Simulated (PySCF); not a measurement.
Run report: C$_{6}$H$_{11}$B, NMR shielding calculation

System: C$_{6}$H$_{11}$B, SMILES CC#CCB(C)C.
Method: GIAO PBE0/pcSseg-1 NMR shielding, non-relativistic, gas phase (PySCF 2.14.0).

The geometry comes from this level: GFN2-xTB. Figures and captions count atoms from 1; the log counts them from 0 in places.

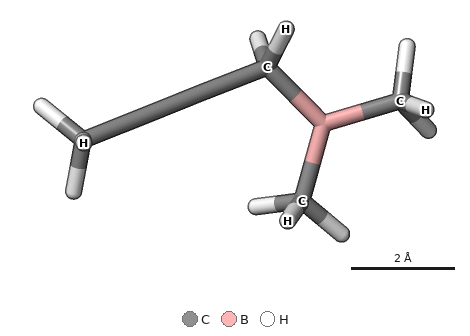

Fig. 1: The structure (stick view, seen at a tilt). Bond lengths as drawn: B–C 1.57 to 1.59 Å, C–C 1.20 to 1.45 Å and C–H 1.09 to 1.10 Å.

Input:
```
{"job": {"kind": "nmr", "xc": "PBE0", "basis": "pcSseg-1"}, "charge": 0, "multiplicity": 1}
C      3.589029    -0.244738     0.182867
C      2.174793    -0.519329     0.342611
C      1.006636    -0.749419     0.479725
C     -0.410242    -1.010771     0.646358
B     -1.388339     0.102431     0.076458
C     -0.846888     1.192763    -0.920102
C     -2.893144     0.101356     0.546776
H      4.144773    -1.177313     0.079427
H      3.966080     0.294497     1.052510
H      3.755340     0.363694    -0.706693
H     -0.606406    -1.208878     1.705383
H     -0.645271    -1.946620     0.123254
H     -0.218567     0.752071    -1.692421
H     -1.619803     1.785072    -1.404266
H     -0.196212     1.881374    -0.380305
H     -3.238047    -0.853386     0.938646
H     -3.584197     0.417338    -0.231912
H     -2.998291     0.826176     1.355748
```

The first line tells a small driver script what to run in PySCF; the rest is the geometry in Å.

Run on 1 CPU thread, shared host.

Command:
```bash
OMP_NUM_THREADS=1 python <driver script> task.json out
```

Output:
```
coarse grid: 14424 points
cycle   1  E = -259.5836288299  dE =  6.337e-01  |g| = 5.373e-01  |ddm| = 4.104e+00
cycle   2  E = -259.5889734649  dE = -5.345e-03  |g| = 5.213e-01  |ddm| = 1.267e+00
cycle   3  E = -259.6616038259  dE = -7.263e-02  |g| = 4.671e-02  |ddm| = 5.695e-01
cycle   4  E = -259.6616710757  dE = -6.725e-05  |g| = 4.422e-02  |ddm| = 6.785e-02
cycle   5  E = -259.6621296205  dE = -4.585e-04  |g| = 9.259e-03  |ddm| = 3.755e-02
cycle   6  E = -259.6621497243  dE = -2.010e-05  |g| = 2.142e-03  |ddm| = 9.353e-03
cycle   7  E = -259.6621509205  dE = -1.196e-06  |g| = 1.924e-04  |ddm| = 2.405e-03
final grid: 137552 points
cycle   8  E = -259.7018401530  dE = -3.740e-05  |g| = 8.459e-03  |ddm| = 4.564e-02
cycle   9  E = -259.7018385950  dE =  1.558e-06  |g| = 8.885e-03  |ddm| = 1.501e-02
cycle  10  E = -259.7018584065  dE = -1.981e-05  |g| = 6.216e-04  |ddm| = 7.328e-03
cycle  11  E = -259.7018584872  dE = -8.069e-08  |g| = 2.758e-04  |ddm| = 7.680e-04
cycle  12  E = -259.7018585035  dE = -1.630e-08  |g| = 9.967e-05  |ddm| = 2.813e-04
cycle  13  E = -259.7018585061  dE = -2.621e-09  |g| = 4.864e-06  |ddm| = 1.038e-04
cycle  14  E = -259.7018585062  dE = -5.002e-12  |g| = 1.563e-06  |ddm| = 1.051e-05
```

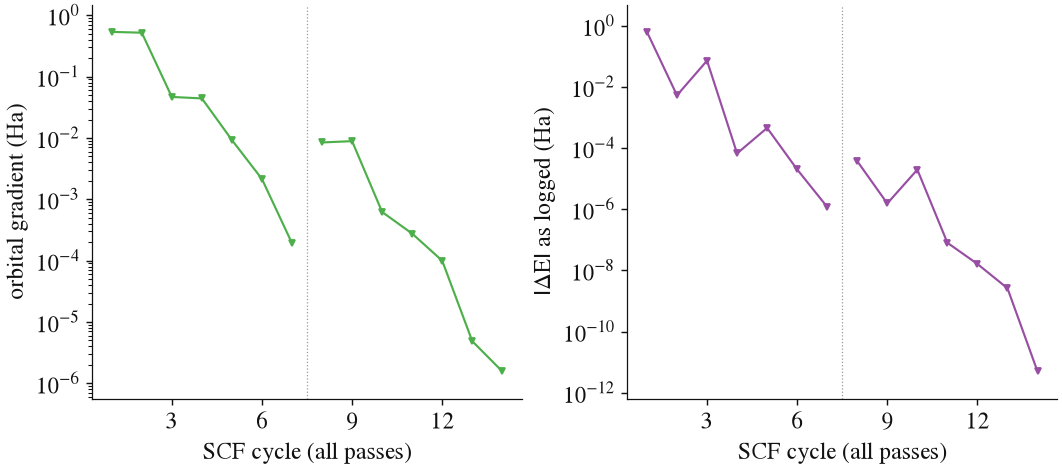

Fig. 2: Convergence of the self-consistent field: orbital gradient and size of the energy change against the SCF cycle. The dotted line marks the change from a coarse to the final integration grid. The first 7 cycles use a coarse grid, the final grid takes over at cycle 8, and the field converges after 14 cycles in all.

```
converged SCF energy = -259.7018585062

GIAO shielding tensors (ppm)
atom      isotropic    diamagn.    paramagn.     s11        s22        s33       span
  0 C      181.968     253.941     -71.973    174.777    175.010    196.118     21.341
  1 C      105.935     269.502    -163.567     22.644     26.457    268.704    246.060
  2 C      101.741     262.536    -160.795     10.231     21.852    273.141    262.910
  3 C      164.548     257.607     -93.059    149.622    162.691    181.332     31.709
  4 B       10.445     187.733    -177.288    -52.465    -35.162    118.962    171.427
  5 C      171.188     254.499     -83.311    151.209    177.715    184.641     33.432
  6 C      171.279     252.637     -81.358    152.401    173.382    188.054     35.652
  7 H       29.734      27.311       2.423     24.461     27.905     36.836     12.375
  8 H       29.759      29.052       0.707     24.685     27.970     36.621     11.936
  9 H       29.707      31.392      -1.685     24.301     28.509     36.312     12.011
 10 H       29.237      31.254      -2.017     23.458     29.747     34.505     11.047
 11 H       29.704      30.804      -1.100     23.924     29.868     35.319     11.396
 12 H       30.340      33.368      -3.028     25.743     30.659     34.618      8.875
 13 H       30.647      31.340      -0.692     26.721     29.473     35.748      9.028
 14 H       30.737      32.921      -2.184     26.007     30.507     35.698      9.690
 15 H       30.843      30.046       0.796     26.891     30.242     35.394      8.503
 16 H       30.617      29.672       0.945     26.578     29.513     35.761      9.183
 17 H       31.052      29.569       1.483     27.804     28.920     36.431      8.627
```

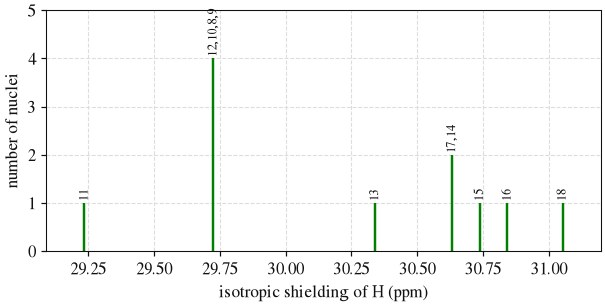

Fig. 3: Isotropic shieldings of the hydrogen nuclei in this fixed geometry, labelled by atom number; shielding grows to the right, so chemical shift grows to the left. The least shielded is H11 (29.2 ppm), the most shielded H18 (31.1 ppm).

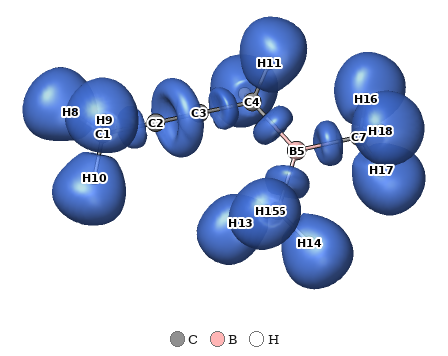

Fig. 4: Isosurface of the ELF at 0.8 (blue), seen at a tilt. Core shells and regions of very low density are left out. The ELF exceeds this value in three regions between bonded B–C atoms (shared pairs), three regions between bonded C–C atoms (shared pairs) and eleven regions around hydrogen nuclei. Profiles from the grid: C–C (1.20 Å): the ELF peaks at about 0.85 between the atoms; a double or triple bond. C–B (1.57 Å): the ELF peaks at about 1 between the atoms, which marks a covalent bond.

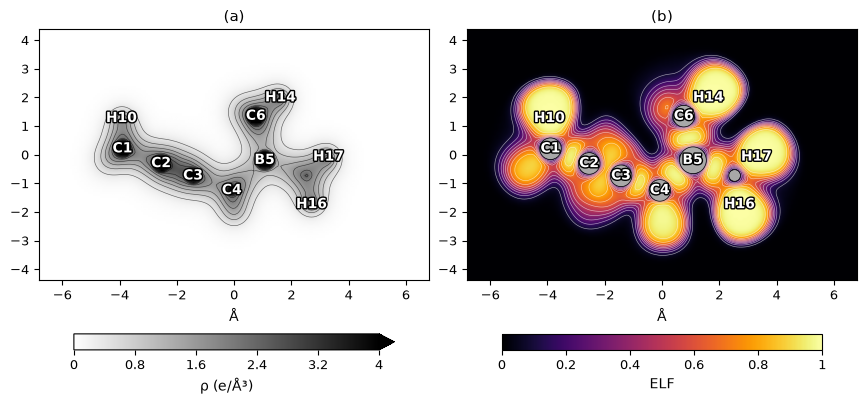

Fig. 5: (a) electron density; (b) electron localisation function on the plane of atoms B5, C6 and H14. Grey discs, where drawn, cover atomic cores.

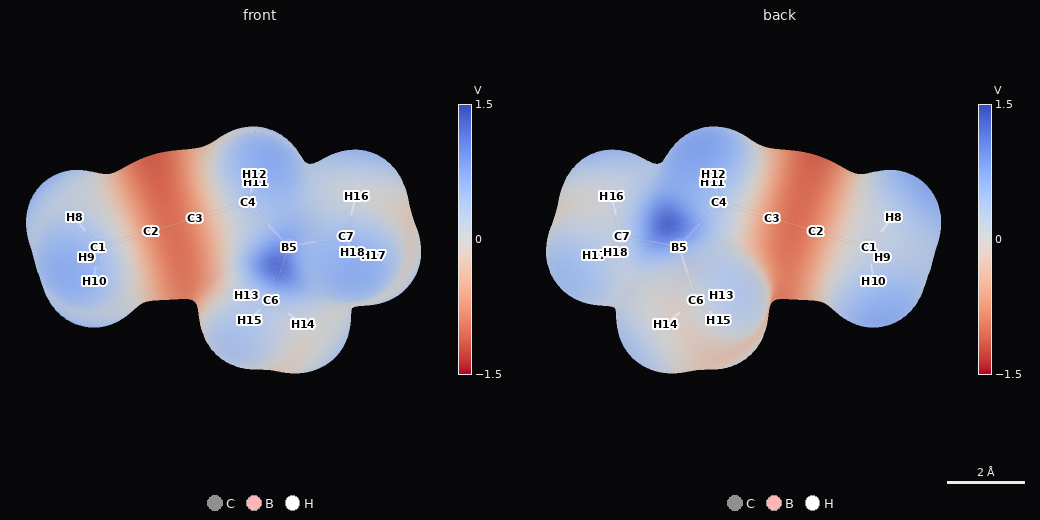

Fig. 6: The molecular electrostatic potential painted on the density surface at 0.002 e/bohr³, seen at a tilt and from behind; red is negative and blue positive. A positive charge is drawn to the negative regions and a negative charge to the positive ones.

Key numbers:

```tsv
quantity	value
outcome	converged
total energy	−259.701859 hartree
HOMO	−6.82 eV
LUMO	−0.40 eV
dipole moment	0.22 D
isotropic shielding, C	101.7 to 182.0 ppm
isotropic shielding, B	10.4 ppm
isotropic shielding, H	29.2 to 31.1 ppm
wall time	28 s
peak memory	0.78 GiB
```

Hardware used: one thread of Arm Neoverse V1. The machine was shared with other jobs.
